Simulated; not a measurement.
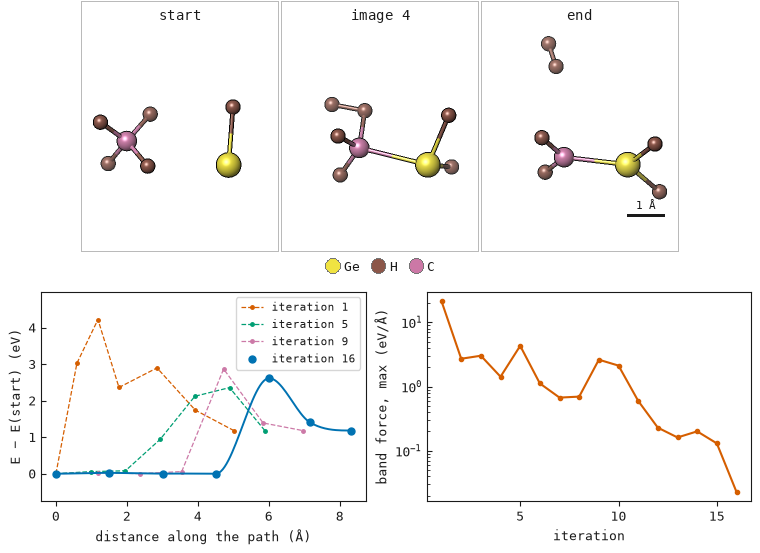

A search for the minimum-energy path of CH₆Ge, made up at the start of GeH₂ and CH4 by the nudged elastic band. Images are numbered from 0 (start) to 6 (end). The plot follows the band through its iterations. Style: ball-and-stick. Shown from a free direction.

Theory: RKS PBE0-D4/def2-SVP. Set-up: 5 movable images; climbing image; force threshold 0.05 eV/Å; iteration limit 60; starting path through a guess of the saddle point.

**Judge this run.**

The run is converged, with reservations. The band converged in 16 iterations. The largest component of the band force went from 21 to 0.023 eV/Å. The climbing image converged on the top of the path. Its vibrational analysis gives one imaginary mode (1051i cm⁻¹), as a transition state must have. The first iteration put the highest image at 4.22 eV. Forward barrier 2.62 eV, backward barrier 1.43 eV, with image 4 at the top; the reaction energy is +1.18 eV.

Limits of the set-up: the start holds two separate molecules, 2.2 Å apart at their closest, whose relative position is a soft coordinate.

Wall times: PBE0-D4/def2-SVP vibrational analysis, 40 s; PBE0-D4/def2-SVP path search (8 atoms), 93 s. They ran on 2 threads of Arm Neoverse V2. This isn't a like-for-like benchmark. The hosts were shared, so the times are rough. The program was a development build.
